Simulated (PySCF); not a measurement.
# HfBr$_{2}$: a changed input and its effect

System: HfBr$_{2}$, charge +2.
Method of run 1: RKS PBE0, Hf def2-SVP with ECP60, Br def2-SVP; non-relativistic Hamiltonian with a scalar-relativistic core potential; density fitting (PySCF 2.14.0).

Text and figures count atoms from 1; the logs count them from 0 in places.

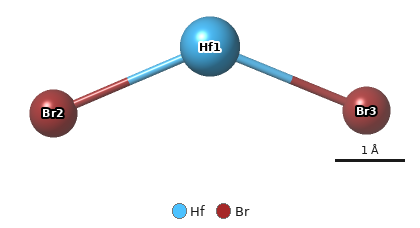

The structure as given in the input (ball-and-stick view, seen at a tilt; atoms are numbered from 1 in the order of the input). Sticks mark near contacts.

### Input, run 1
```python
mol = gto.M(atom='''
Hf     0.00000     0.00000     0.00000
Br     2.29200     0.00000     1.02570
Br    -2.29200     0.00000     1.02570''',
    basis={'Hf': 'def2-SVP', 'Br': 'def2-SVP'},
    ecp={'Hf': 'def2-SVP'},
    charge=2, spin=0)
mf = dft.RKS(mol, xc='PBE0')
mf.grids.atom_grid = (50, 194)  # f atoms: at least (60, 302), unpruned
mf = mf.density_fit()  # Hf def2-universal-JKFIT, Br def2-universal-JKFIT
mf.conv_tol = 1e-08; mf.max_cycle = 55
mf.kernel(dm0)
```

The script is an equivalent of the set-up of the self-consistent field. The run itself was carried out by a driver, which started from the orbitals of the step before it where there was one and computed the further properties.

Command:
```bash
OMP_NUM_THREADS=2 python <driver script>
```

Hardware: 2 threads of Arm Neoverse N1, 24 GiB of memory available, shared host.

### Output (run 1)
```
init E= -5193.66689744687
  HOMO = -0.736467233104369  LUMO = -0.625929953594087  gap/eV = 3.00787
cycle= 1 E= -5194.33300430163  delta_E= -0.666  |g|= 0.423  |ddm|= 2.55
  HOMO = -0.695446689153157  LUMO = -0.522631345303965  gap/eV = 4.70255
cycle= 2 E= -5194.29109024972  delta_E= 0.0419  |g|= 0.515  |ddm|= 0.899
  HOMO = -0.693095530378614  LUMO = -0.595563243941404  gap/eV = 2.65399
cycle= 3 E= -5194.31100796465  delta_E= -0.0199  |g|= 0.453  |ddm|= 1.06
  HOMO = -0.705242823709024  LUMO = -0.570016385779704  gap/eV = 3.67970
cycle= 4 E= -5194.37866052459  delta_E= -0.0677  |g|= 0.0434  |ddm|= 0.482
  HOMO = -0.706903226023984  LUMO = -0.566486991198537  gap/eV = 3.82092
cycle= 5 E= -5194.37934352307  delta_E= -0.000683  |g|= 0.00558  |ddm|= 0.0529
  HOMO = -0.707178094028309  LUMO = -0.566207945284915  gap/eV = 3.83599
cycle= 6 E= -5194.37935053299  delta_E= -7.01e-06  |g|= 0.00113  |ddm|= 0.00689
  HOMO = -0.707093425724117  LUMO = -0.566167981309982  gap/eV = 3.83478
cycle= 7 E= -5194.37935101319  delta_E= -4.8e-07  |g|= 0.000246  |ddm|= 0.00161
  HOMO = -0.707099108445378  LUMO = -0.566185164283649  gap/eV = 3.83446
cycle= 8 E= -5194.37935105069  delta_E= -3.75e-08  |g|= 3.71e-05  |ddm|= 0.000653
  HOMO = -0.707103124832006  LUMO = -0.566188035125324  gap/eV = 3.83449
cycle= 9 E= -5194.37935105275  delta_E= -2.06e-09  |g|= 2.11e-05  |ddm|= 0.000229
  HOMO = -0.707102174812049  LUMO = -0.56617872303522  gap/eV = 3.83472
Extra cycle  E= -5194.37935105165  delta_E= 1.09e-09  |g|= 5.92e-05  |ddm|= 0.000109
converged SCF energy = -5194.37935105165
```

The input of run 2 differs as follows (lines with − go, lines with + come):
```diff
-Hf     0.00000     0.00000     0.00000
-Br     2.29200     0.00000     1.02570
-Br    -2.29200     0.00000     1.02570''',
+Hf     0.00000    -0.00000    -0.68159
+Br     1.83800    -0.00000     0.77706
+Br    -1.83800     0.00000     0.77706''',
```

Predict how the results change.

With the same method and basis, run 2 lies 18.4 kcal/mol lower. The LUMO goes from −15.41 to −15.00 eV. The number of SCF iterations is the same.

### Output (run 2)
```
init E= -5193.70617985448
  HOMO = -0.750633550401055  LUMO = -0.630393854393309  gap/eV = 3.27189
cycle= 1 E= -5194.33539153822  delta_E= -0.629  |g|= 0.519  |ddm|= 2.71
  HOMO = -0.695651508198839  LUMO = -0.476036170921748  gap/eV = 5.97604
cycle= 2 E= -5194.22922251815  delta_E= 0.106  |g|= 0.729  |ddm|= 1.23
  HOMO = -0.689345337046851  LUMO = -0.573364056518683  gap/eV = 3.15601
cycle= 3 E= -5194.36922380608  delta_E= -0.14  |g|= 0.352  |ddm|= 1.19
  HOMO = -0.705910389592296  LUMO = -0.554325297899177  gap/eV = 4.12484
cycle= 4 E= -5194.40818478932  delta_E= -0.039  |g|= 0.0355  |ddm|= 0.374
  HOMO = -0.707792178612868  LUMO = -0.551368306300311  gap/eV = 4.25651
cycle= 5 E= -5194.4086074784  delta_E= -0.000423  |g|= 0.00671  |ddm|= 0.0433
  HOMO = -0.708069028165647  LUMO = -0.551427886499859  gap/eV = 4.26242
cycle= 6 E= -5194.40861659044  delta_E= -9.11e-06  |g|= 0.00111  |ddm|= 0.00673
  HOMO = -0.707975754248241  LUMO = -0.551392589719798  gap/eV = 4.26084
cycle= 7 E= -5194.40861697366  delta_E= -3.83e-07  |g|= 0.000287  |ddm|= 0.00126
  HOMO = -0.707964379137401  LUMO = -0.551406631215736  gap/eV = 4.26015
cycle= 8 E= -5194.40861700128  delta_E= -2.76e-08  |g|= 5.88e-05  |ddm|= 0.000377
  HOMO = -0.70796831265304  LUMO = -0.551416418084268  gap/eV = 4.25999
cycle= 9 E= -5194.40861700272  delta_E= -1.44e-09  |g|= 1.23e-05  |ddm|= 0.000115
  HOMO = -0.707968341101908  LUMO = -0.55141222731898  gap/eV = 4.26011
Extra cycle  E= -5194.40861700254  delta_E= 1.84e-10  |g|= 2.59e-05  |ddm|= 4.74e-05
converged SCF energy = -5194.40861700254
```

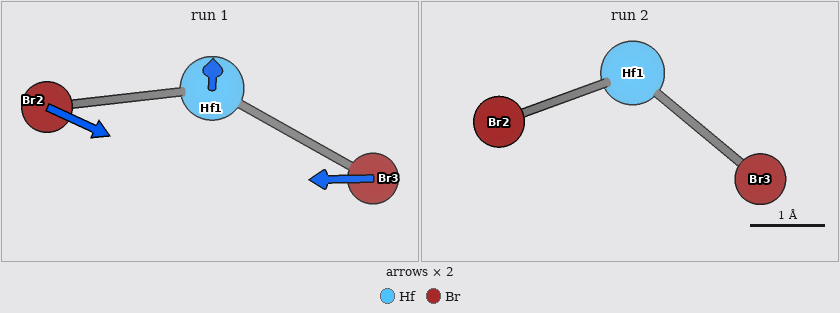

The two input geometries at one scale (ball-and-stick view, seen at a tilt). The blue arrows on the first give the shifts of the atoms after the best rigid fit, magnified 2 times. The largest moves after the best rigid fit, 0.48 Å, are those of Br2 and Br3. By element the largest moves are Br 0.48 Å, Hf 0.29 Å. Among the contacts that change: Hf1–Br2 2.511 → 2.346 Å.

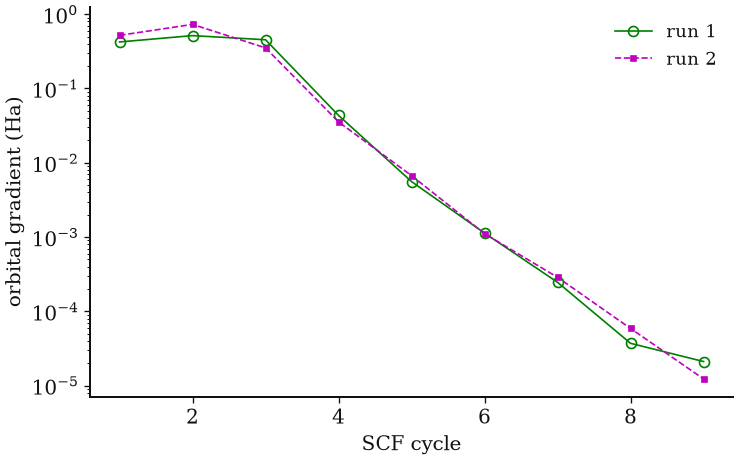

Convergence of the two runs: orbital gradient against the SCF cycle. Run 1 takes 9 cycles in all, and run 2 takes 9.

### The two runs side by side

```csv
quantity,run 1,run 2
outcome,converged,converged
total energy (hartree),−5194.379351,−5194.408617
HOMO (eV),−19.24,−19.26
LUMO (eV),−15.41,−15.00
SCF iterations,9,9
basis functions,96,96
wall time (shared host),3 s,1.9 s
```
